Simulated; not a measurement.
**Run report: GaHO₂, geometry relaxation**

System: GaHO₂.
Method: PBE0/def2-SVP, RKS.

Figures and captions count atoms from 1; the log counts them from 0 in places.

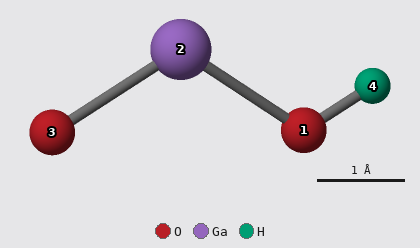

*The input geometry (ball-and-stick view, seen at an oblique angle; atoms are numbered from 1 in the order of the input). Sticks mark near contacts.*

## Results in brief

- outcome: converged
- total energy: −2075.108481 hartree
- basis functions: 65
- largest force: 0.004 eV/Å
- SCF solution under orbital rotations: stable
- dipole moment: 4.22 D
- hardware: 1 thread of Arm Neoverse N1, 24 GiB of memory available, shared host
- wall time: 30 s
- peak memory: 0.12 GiB

## Input file
```yaml
crystal:
  periodic: [false, false, false]
  atoms:
    - {symbol: O, position_ang: [-0.370600, 0.021600, -1.274400]}
    - {symbol: Ga, position_ang: [-0.311700, -0.753800, 0.353600]}
    - {symbol: O, position_ang: [0.618200, 0.154900, 1.591100]}
    - {symbol: H, position_ang: [-0.867400, -0.464600, -1.936500]}
basis:
  gaussian: {orbitals: def2-SVP}
hamiltonian: {xc: pbe0}
relax: {}
```

Launched with:
```bash
dft run run.yaml --threads 1 --pin off --max-ram 3480MiB --events-out events.jsonl --progress --plain --runs-dir runs
```

## The program's output
```
The last accepted step is kept in runs//last_step.txt (removed where the run ends without a failure and the disk answers)
Functional definition: PBE0
  name "PBE0"
  parameter a = 0.25
  parameter kappa = 0.804
  parameter beta = 0.06672455060314922
  exchange = (1 - a)*pbe_x(kappa = kappa, mu = beta*pi^2/3) + a*exact_x
  correlation = pbe_c(beta = beta)
667 factors; integrals over basis functions are off by at most 2.9e-4 eV
mean field evaluation 1: about -56449.9194 eV, gradient 8.3e1 eV
mean field evaluation 2: about -56286.4202 eV, gradient 2.0e2 eV
mean field evaluation 4: about -56464.1882 eV, gradient 2.3e1 eV
mean field evaluation 8: about -56465.2399 eV, gradient 1.1e-1 eV
mean field evaluation 16: about -56465.2449 eV, gradient 2.3e-4 eV
mean field -56465.24487541 eV, -2075.0594756536 hartree, gradient 2.1e-5 eV, S^2 0.000000; 0 other end points of the search recorded, 0 dependent functions left out
the calculation of the forces begins
reference -56465.24489889 eV, -2075.0594765166 hartree; 24, 24 occupied and 41, 41 virtual orbitals, 667 factors
relax step   1: F+E_penalty+E_count = -56465.24487541 eV  Δ(F+E_penalty+E_count) = +0.000e0 eV  max|allowed force component| = 3.267e0 eV/Å  Δτ_max = 0.0000 Å  (31 SCF iters, accepted)
these checks for a lower state are left out or cut short: starts, cluster_reference, orbital_swaps, neighbouring_geometries, increment
667 factors; integrals over basis functions are off by at most 2.8e-4 eV
mean field -56465.84480606 eV, -2075.0815226984 hartree, gradient 1.1e-5 eV, S^2 0.000000; 0 other end points of the search recorded, 0 dependent functions left out
the calculation of the forces begins
reference -56465.84483007 eV, -2075.0815235806 hartree; 24, 24 occupied and 41, 41 virtual orbitals, 667 factors
relax step   2: F+E_penalty+E_count = -56465.84480606 eV  Δ(F+E_penalty+E_count) = -5.999e-1 eV  max|allowed force component| = 2.480e0 eV/Å  Δτ_max = 0.1969 Å  (38 SCF iters, accepted)
these checks for a lower state are left out or cut short: starts, cluster_reference, orbital_swaps, neighbouring_geometries, increment
667 factors; integrals over basis functions are off by at most 4.4e-4 eV
mean field evaluation 32: about -56465.9340 eV, gradient 1.3e-4 eV
mean field -56465.93395622 eV, -2075.0847989065 hartree, gradient 1.9e-5 eV, S^2 0.000000; 0 other end points of the search recorded, 0 dependent functions left out
the calculation of the forces begins
reference -56465.93398092 eV, -2075.0847998140 hartree; 24, 24 occupied and 41, 41 virtual orbitals, 667 factors
relax step   3: F+E_penalty+E_count = -56465.93395622 eV  Δ(F+E_penalty+E_count) = -8.915e-2 eV  max|allowed force component| = 6.607e0 eV/Å  Δτ_max = 0.1926 Å  (37 SCF iters, accepted)
these checks for a lower state are left out or cut short: starts, cluster_reference, orbital_swaps, neighbouring_geometries, increment
667 factors; integrals over basis functions are off by at most 2.9e-4 eV
mean field -56466.38741164 eV, -2075.1014630856 hartree, gradient 8.8e-6 eV, S^2 0.000000; 0 other end points of the search recorded, 0 dependent functions left out
the calculation of the forces begins
reference -56466.38743598 eV, -2075.1014639801 hartree; 24, 24 occupied and 41, 41 virtual orbitals, 667 factors
relax step   4: F+E_penalty+E_count = -56466.38741164 eV  Δ(F+E_penalty+E_count) = -4.535e-1 eV  max|allowed force component| = 8.342e-1 eV/Å  Δτ_max = 0.0880 Å  (33 SCF iters, accepted)
these checks for a lower state are left out or cut short: starts, cluster_reference, orbital_swaps, neighbouring_geometries, increment
667 factors; integrals over basis functions are off by at most 3.5e-4 eV
mean field -56466.54284408 eV, -2075.1071751226 hartree, gradient 8.1e-6 eV, S^2 0.000000; 0 other end points of the search recorded, 0 dependent functions left out
the calculation of the forces begins
reference -56466.54286829 eV, -2075.1071760122 hartree; 24, 24 occupied and 41, 41 virtual orbitals, 667 factors
relax step   5: F+E_penalty+E_count = -56466.54284408 eV  Δ(F+E_penalty+E_count) = -1.554e-1 eV  max|allowed force component| = 2.751e-1 eV/Å  Δτ_max = 0.1767 Å  (37 SCF iters, accepted)
these checks for a lower state are left out or cut short: starts, cluster_reference, orbital_swaps, neighbouring_geometries, increment
667 factors; integrals over basis functions are off by at most 3.8e-4 eV
mean field -56466.57023871 eV, -2075.1081818565 hartree, gradient 2.2e-5 eV, S^2 0.000000; 0 other end points of the search recorded, 0 dependent functions left out
the calculation of the forces begins
reference -56466.57026271 eV, -2075.1081827385 hartree; 24, 24 occupied and 41, 41 virtual orbitals, 667 factors
relax step   6: F+E_penalty+E_count = -56466.57023871 eV  Δ(F+E_penalty+E_count) = -2.739e-2 eV  max|allowed force component| = 3.615e-1 eV/Å  Δτ_max = 0.0893 Å  (31 SCF iters, accepted)
these checks for a lower state are left out or cut short: starts, cluster_reference, orbital_swaps, neighbouring_geometries, increment
667 factors; integrals over basis functions are off by at most 3.8e-4 eV
mean field -56466.57766312 eV, -2075.1084546985 hartree, gradient 7.5e-5 eV, S^2 0.000000; 0 other end points of the search recorded, 0 dependent functions left out
the calculation of the forces begins
reference -56466.57768706 eV, -2075.1084555783 hartree; 24, 24 occupied and 41, 41 virtual orbitals, 667 factors
relax step   7: F+E_penalty+E_count = -56466.57766312 eV  Δ(F+E_penalty+E_count) = -7.424e-3 eV  max|allowed force component| = 5.414e-2 eV/Å  Δτ_max = 0.0355 Å  (27 SCF iters, accepted)
these checks for a lower state are left out or cut short: starts, cluster_reference, orbital_swaps, neighbouring_geometries, increment
667 factors; integrals over basis functions are off by at most 3.8e-4 eV
mean field evaluation 64: about -56466.5666 eV, gradient 5.2e-3 eV
mean field -56466.57833232 eV, -2075.1084792913 hartree, gradient 7.8e-5 eV, S^2 0.000000; 0 other end points of the search recorded, 0 dependent functions left out
the calculation of the forces begins
reference -56466.57835625 eV, -2075.1084801707 hartree; 24, 24 occupied and 41, 41 virtual orbitals, 667 factors
relax step   8: F+E_penalty+E_count = -56466.57833232 eV  Δ(F+E_penalty+E_count) = -6.692e-4 eV  max|allowed force component| = 2.338e-2 eV/Å  Δτ_max = 0.0177 Å  (28 SCF iters, accepted)
these checks for a lower state are left out or cut short: starts, cluster_reference, orbital_swaps, neighbouring_geometries, increment
667 factors; integrals over basis functions are off by at most 3.8e-4 eV
mean field -56466.57835519 eV, -2075.1084801318 hartree, gradient 1.0e-5 eV, S^2 0.000000; 0 other end points of the search recorded, 0 dependent functions left out
the calculation of the forces begins
reference -56466.57837912 eV, -2075.1084810113 hartree; 24, 24 occupied and 41, 41 virtual orbitals, 667 factors
relax step   9: F+E_penalty+E_count = -56466.57835519 eV  Δ(F+E_penalty+E_count) = -2.287e-5 eV  max|allowed force component| = 3.726e-3 eV/Å  Δτ_max = 0.0014 Å  (25 SCF iters, accepted)
```

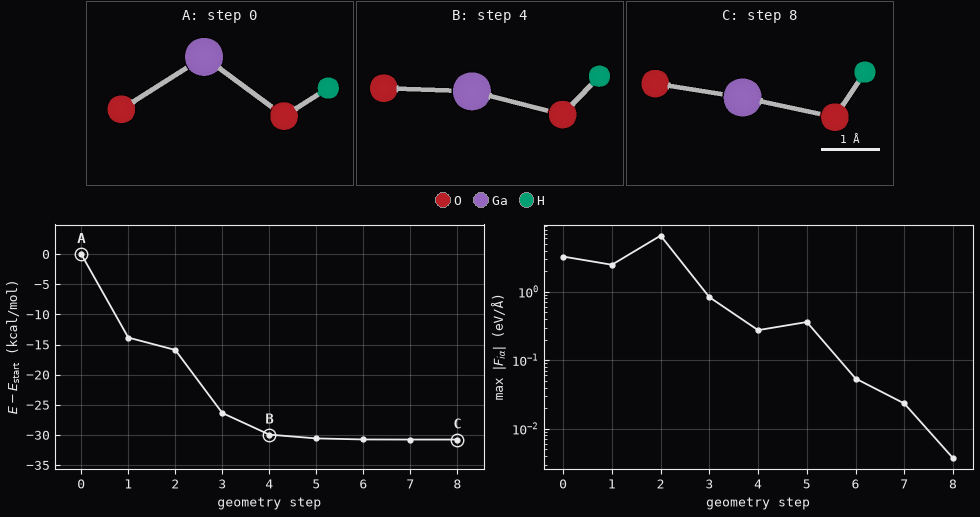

*Frames of the relaxation (ball-and-stick view, seen at a tilt) above the curves, on which the letters mark them (the first geometry is step 0 here and step 1 in the log).*

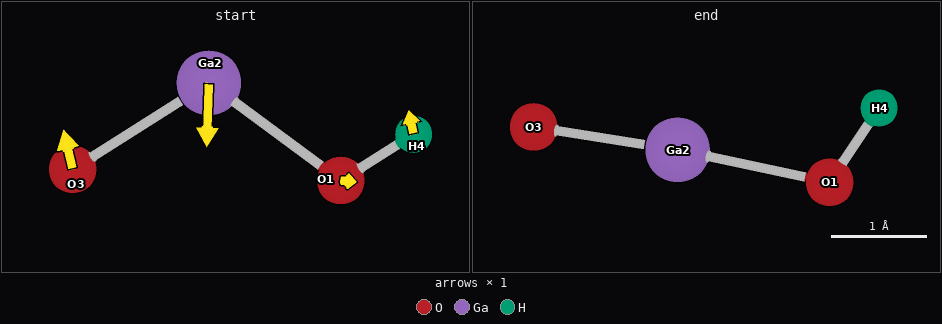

*Before (left) and after (right) the relaxation, at one scale (ball-and-stick view, seen at a tilt). The yellow arrows give the displacements, at true length.*

The atom that moves furthest after the best rigid fit is Ga2 (0.70 Å). Largest moves by element: Ga 0.70 Å, O 0.46 Å, H 0.28 Å. Among the contacts that change: Ga2–O3 1.795 → 1.644 Å, O1–Ga2 1.804 → 1.751 Å, O1–H4 0.960 → 0.965 Å. Among the angles that change: O1–Ga2–O3 114.9° → 177.2°. The energy falls by 30.8 kcal/mol in 8 geometry steps. The largest force component goes from 3.3 to 0.0037 eV/Å. (Atoms are counted from 1 in the order of the input.)

```
667 factors; integrals over basis functions are off by at most 3.8e-4 eV
mean field -56466.57835519 eV, -2075.1084801318 hartree, gradient 1.0e-5 eV, S^2 0.000000; 1 other end points of the search recorded, 0 dependent functions left out
the calculation of the forces begins
reference -56466.57837912 eV, -2075.1084810113 hartree; 24, 24 occupied and 41, 41 virtual orbitals, 667 factors
Total energy: -56466.57837912 eV, -2075.1084810113 hartree
Atom 0 at    -0.433017     0.020530    -1.468414 Å, force     0.001107     0.001007     0.001616 eV/Å
Atom 1 at     0.008384    -0.139461     0.218578 Å, force    -0.001103     0.000137    -0.003726 eV/Å
Atom 2 at     0.462357    -0.219555     1.796857 Å, force     0.000972    -0.000016     0.003089 eV/Å
Atom 3 at    -0.969223    -0.703414    -1.813221 Å, force    -0.000976    -0.001128    -0.000979 eV/Å
Dipole moment:    -0.372243    -0.219035    -0.765670 e Å
```

## Trajectory as extended XYZ (Å, eV, eV/Å), 9 frames, from step=1 to step=9
```
4
Properties=species:S:1:pos:R:3:forces:R:3 step=1 energy=-56465.24487
O    -0.3706    0.0216   -1.2744   -0.4874  -1.0407   0.4013
Ga   -0.3117   -0.7538    0.3536    2.3556   3.2667   1.3400
O     0.6182    0.1549    1.5911   -1.7429  -2.2188  -1.3599
H    -0.8674   -0.4646   -1.9365   -0.1254  -0.0072  -0.3814
4
Properties=species:S:1:pos:R:3:forces:R:3 step=2 energy=-56465.84481
O    -0.4045    0.0122   -1.3635   -0.3318  -0.9251   0.6753
Ga   -0.2177   -0.5823    0.3303    1.8469   2.4802   1.2022
O     0.6099    0.0609    1.7398   -1.5474  -1.6054  -1.8863
H    -0.9192   -0.5327   -1.9728    0.0323   0.0502   0.0088
4
Properties=species:S:1:pos:R:3:forces:R:3 step=3 energy=-56465.93396
O    -0.4090   -0.0078   -1.3405   -0.4721  -0.5752  -0.4173
Ga   -0.1189   -0.4170    0.3338   -2.4479  -0.6713  -6.4601
O     0.5255   -0.0451    1.6712    2.7710   1.1395   6.6067
H    -0.9290   -0.5720   -1.9307    0.1490   0.1070   0.2708
4
Properties=species:S:1:pos:R:3:forces:R:3 step=4 energy=-56466.38741
O    -0.4203   -0.0055   -1.3802   -0.3130  -0.3609  -0.3148
Ga   -0.1119   -0.3847    0.2959    0.1609   0.6293  -0.6640
O     0.5449   -0.0578    1.7561    0.0920  -0.2928   0.8342
H    -0.9442   -0.5938   -1.9380    0.0602   0.0243   0.1447
4
Properties=species:S:1:pos:R:3:forces:R:3 step=5 energy=-56466.54284
O    -0.4379   -0.0148   -1.4183    0.0269   0.1940  -0.2751
Ga   -0.0340   -0.2313    0.2557    0.1188   0.1569   0.0821
O     0.5068   -0.1485    1.8049   -0.0424  -0.1382   0.1233
H    -0.9664   -0.6473   -1.9085   -0.1033  -0.2128   0.0697
4
Properties=species:S:1:pos:R:3:forces:R:3 step=6 energy=-56466.57024
O    -0.4394   -0.0017   -1.4473    0.1415   0.2330   0.0132
Ga    0.0058   -0.1537    0.2368   -0.1461  -0.0531  -0.3615
O     0.4755   -0.2019    1.8056    0.0756  -0.0116   0.2597
H    -0.9734   -0.6846   -1.8613   -0.0710  -0.1683   0.0887
4
Properties=species:S:1:pos:R:3:forces:R:3 step=7 energy=-56466.57766
O    -0.4345    0.0141   -1.4612    0.0164   0.0541  -0.0490
Ga    0.0068   -0.1448    0.2236   -0.0163  -0.0171  -0.0195
O     0.4669   -0.2135    1.8000    0.0069  -0.0044   0.0298
H    -0.9707   -0.6977   -1.8285   -0.0069  -0.0326   0.0387
4
Properties=species:S:1:pos:R:3:forces:R:3 step=8 energy=-56466.57833
O    -0.4329    0.0212   -1.4693   -0.0136  -0.0234   0.0006
Ga    0.0089   -0.1384    0.2181    0.0038  -0.0018   0.0154
O     0.4619   -0.2204    1.7972   -0.0057   0.0027  -0.0229
H    -0.9694   -0.7043   -1.8121    0.0154   0.0225   0.0069
4
Properties=species:S:1:pos:R:3:forces:R:3 step=9 energy=-56466.57835
O    -0.4330    0.0205   -1.4684    0.0011   0.0010   0.0016
Ga    0.0084   -0.1395    0.2186   -0.0011   0.0001  -0.0037
O     0.4624   -0.2196    1.7969    0.0010   0.0000   0.0031
H    -0.9692   -0.7034   -1.8132   -0.0010  -0.0011  -0.0010
```

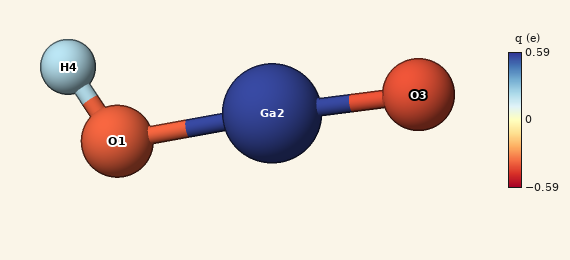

*Mulliken charges, as the colour of each atom (ball-and-stick view, seen at an oblique angle; atoms are numbered from 1 in the order of the input).*

By element: O −0.40 to −0.37, Ga +0.56 and H +0.22 e.
